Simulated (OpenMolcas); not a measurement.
## CH6B2: property calculation

The run: property calculation of CH6B2, SMILES BBC. Method and program: HF/ANO-R2, RHF, sfX2C, PCM solvent dmso-d6 (OpenMolcas 26.06).

The run did not end well. The geometry comes from this level: GFN2-xTB.

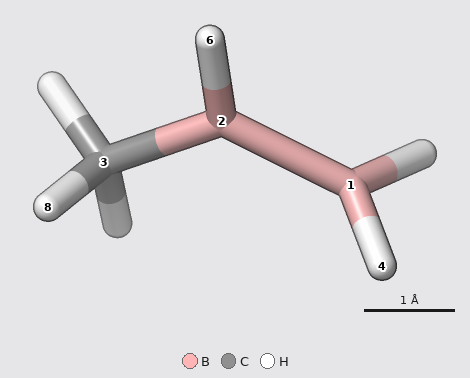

**Figure 1.** The input geometry (stick view, seen at a tilt; atoms are numbered from 1 in the order of the input). Bond lengths as drawn: B–B 1.62 Å, B–C 1.58 Å, B–H 1.17 to 1.18 Å and C–H 1.09 Å.

What the run reported

| quantity | value |
| --- | --- |
| outcome | ended with an error |
| hardware | 1 thread of Arm Neoverse V1, 24 GiB of memory available, shared host |
| peak memory | 0.24 GiB |

What went wrong

Some settings of this run were drawn to be unusual or wrong (solv set to dmso-d6 (from default)). The run ended with an error.

Input
```
&GATEWAY
  Coord
  9
  bohr
  B     -1.24786175     1.49938430    -2.29983449
  B      0.59420548     0.93356250     0.08764550
  C      0.56032269    -1.59311471     1.69308122
  H     -0.72537137     0.93031217    -4.37987493
  H     -3.19359936     2.54678390    -2.09893770
  H      2.13918887     2.40798351     0.72884847
  H     -1.08508074    -2.78774288     1.39541156
  H      2.21861406    -2.69720610     1.16186031
  H      0.73958211    -1.23994380     3.71181895
  Basis=ANO-R2
  Group=NoSym
  RF-Input
  PCM-Model
  Solvent=dmso-d6
  End of RF-Input

&SEWARD
  High

&SCF
  PrOrbitals=1 1

&LOPROP
  NoField
```

Command:
```bash
export MOLCAS_MEM=1860
pymolcas test.input > test.log
```

Log
```
--- Start Module: gateway ---

                                              &GATEWAY

                       available to each process: 1.9 GB of memory, 1 thread

  Unrecognized solvent: dmso-d6
 Allowed solvents are:
 WATER
 ACETONITRILE
 METHANOL
 ETHANOL
 ISOQUINOLINE
 QUINOLINE
 CHLOROFORM
 ETHYLETHER
 METHYLENECHLORIDE
 DICHLOROETHANE
 CARBONTETRACHLORIDE
 BENZENE
 TOLUENE
 CHLOROBENZENE
 NITROMETHANE
 HEPTANE
 CYCLOHEXANE
 ANILINE
 ACETONE
 TETRAHYDROFURAN
 DIMETHYLSULFOXIDE
 ARGON
 KRYPTON
 XENON

--- Stop Module: gateway /rc=-6 ---

.########################.
.# Non-zero return code #.
.########################.

    Timing: Wall=0.05 User=0.03 System=0.02
```

Cost: the OpenMolcas run behind this (9 atoms in its input) lasted 0.28 s of wall time on one thread of Arm Neoverse V1. The machine was shared, so the time is rough.
